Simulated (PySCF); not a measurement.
Run report: CoCl₂, frequency calculation

- system: CoCl₂, multiplicity 2
- method: UKS-based PBE, Co def2-TZVP, Cl def2-TZVP; non-relativistic Hamiltonian; density fitting (PySCF 2.14.0)

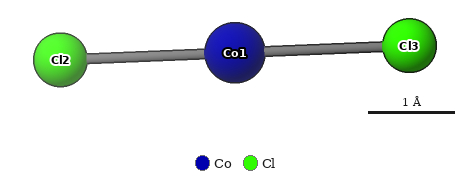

The structure (ball-and-stick view, seen at a tilt; atoms are numbered from 1 in the order of the input). Sticks mark near contacts.

### Input file
```python
from pyscf import gto, scf, dft
mol = gto.M(atom='''
Co    -0.000000    -0.000000     0.000000
Cl     2.066435     0.000000    -0.000000
Cl    -2.066435     0.000000     0.000000''',
    basis={'Co': 'def2-TZVP', 'Cl': 'def2-TZVP'},
    charge=0, spin=1)
mf = dft.UKS(mol, xc='PBE')
mf.grids.atom_grid = (75, 302)
aux = {'Co': 'def2-universal-JKFIT', 'Cl': 'def2-universal-JKFIT'}
mf = mf.density_fit(auxbasis=aux)
mf.conv_tol = 1e-09
mf.diis_space = 10
mf.max_cycle = 60
mf.verbose = 4
mf.kernel()
```

The script is an equivalent of the set-up of the self-consistent field. The run itself was carried out by a driver, which started from the orbitals of the step before it where there was one and computed the further properties.

Hardware: 4 threads of Arm Neoverse V1, 24 GiB of memory available, shared host.

Launched with:
```bash
OMP_NUM_THREADS=4 python axn.py task.json out
```

### Output
```
init E= -2302.6731892541
  alpha nocc = 31  HOMO = -0.256891435202527  LUMO = -0.206726678474406
  beta  nocc = 30  HOMO = -0.241945944351469  LUMO = -0.217014813062563
  HOMO = -0.241945944351  LUMO = -0.217014813063  gap/eV = 0.67841
cycle= 1 E= -2302.67318923373  delta_E= 2.04e-08  |g|= 0.000267  |ddm|= 0.000144
  alpha nocc = 31  HOMO = -0.256779397682359  LUMO = -0.206607249200792
  beta  nocc = 30  HOMO = -0.241831106615018  LUMO = -0.216876983572453
  HOMO = -0.241831106615  LUMO = -0.216876983572  gap/eV = 0.67904
cycle= 2 E= -2302.67318765542  delta_E= 1.58e-06  |g|= 0.00237  |ddm|= 0.00122
  alpha nocc = 31  HOMO = -0.256880089127933  LUMO = -0.206714470153742
  beta  nocc = 30  HOMO = -0.241934175036356  LUMO = -0.217001143322922
  HOMO = -0.241934175036  LUMO = -0.217001143323  gap/eV = 0.67846
cycle= 3 E= -2302.67318925365  delta_E= -1.6e-06  |g|= 3.4e-05  |ddm|= 0.00108
  alpha nocc = 31  HOMO = -0.256880155542468  LUMO = -0.206714428076975
  beta  nocc = 30  HOMO = -0.241934224523328  LUMO = -0.217001232963782
  HOMO = -0.241934224523  LUMO = -0.217001232964  gap/eV = 0.67846
cycle= 4 E= -2302.67318925449  delta_E= -8.43e-10  |g|= 5.36e-06  |ddm|= 3.68e-05
  alpha nocc = 31  HOMO = -0.256880249088496  LUMO = -0.206714394661766
  beta  nocc = 30  HOMO = -0.241934281260331  LUMO = -0.217001403414993
  HOMO = -0.24193428126  LUMO = -0.217001403415  gap/eV = 0.67846
cycle= 5 E= -2302.67318925453  delta_E= -3.82e-11  |g|= 2.62e-06  |ddm|= 9.16e-06
  alpha nocc = 31  HOMO = -0.256879744397263  LUMO = -0.206713647120904
  beta  nocc = 30  HOMO = -0.241933656759913  LUMO = -0.217000982312365
  HOMO = -0.24193365676  LUMO = -0.217000982312  gap/eV = 0.67845
Extra cycle  E= -2302.67318925455  delta_E= -1.55e-11  |g|= 1.04e-05  |ddm|= 2.01e-05
converged SCF energy = -2302.67318925455  <S^2> = 1.6494828  2S+1 = 2.7564345
```

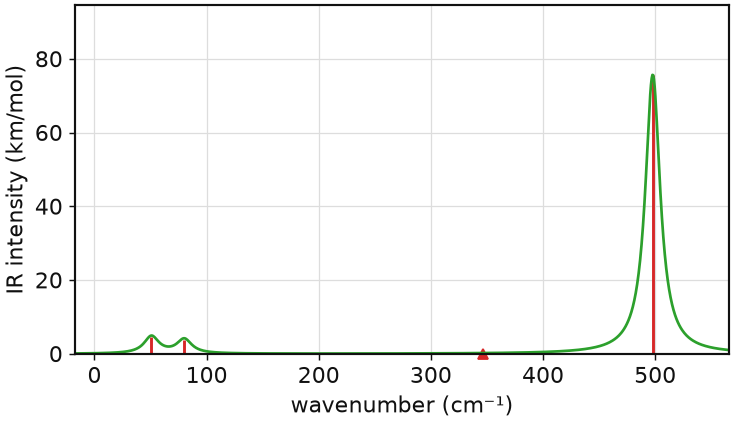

Harmonic infrared spectrum, unscaled: sticks (degenerate modes added up, dark ones marked on the axis) with a Lorentzian envelope of 16 cm⁻¹ full width, scaled to the tallest stick. 4 modes from 51 to 498 cm⁻¹, none imaginary. The strongest line is at 498 cm⁻¹ (76 km/mol). All modes, in cm⁻¹ (km/mol): 51 (4.7), 80 (3.9), 346 (0.0), 498 (76). The two bends of a linear molecule should be equal; they aren't, because the electronic state found breaks the axial symmetry.

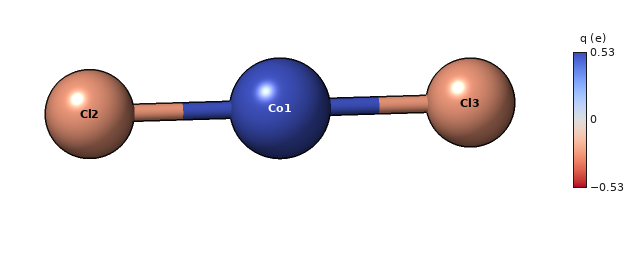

Mulliken charges, as the colour of each atom (ball-and-stick view, seen at a tilt; atoms are numbered from 1 in the order of the input). By element: Co +0.51 and Cl −0.25 e.

### Summary

- outcome: converged
- total energy: −2302.673189 hartree
- ⟨S²⟩: 1.649
- zero-point energy: 0.002222 hartree
- dipole moment: 0.00 D
- wavenumbers, lowest and highest: 51 and 498 cm⁻¹
- wall time: 37 s (CPU time 2 min)
- peak memory: 0.99 GiB

### Notes

Checks after the run noted: the SCF density has lower symmetry than the nuclear frame; spin contamination. ⟨S²⟩ is 1.65 against 0.75 for a pure state: the solution is spin-contaminated.
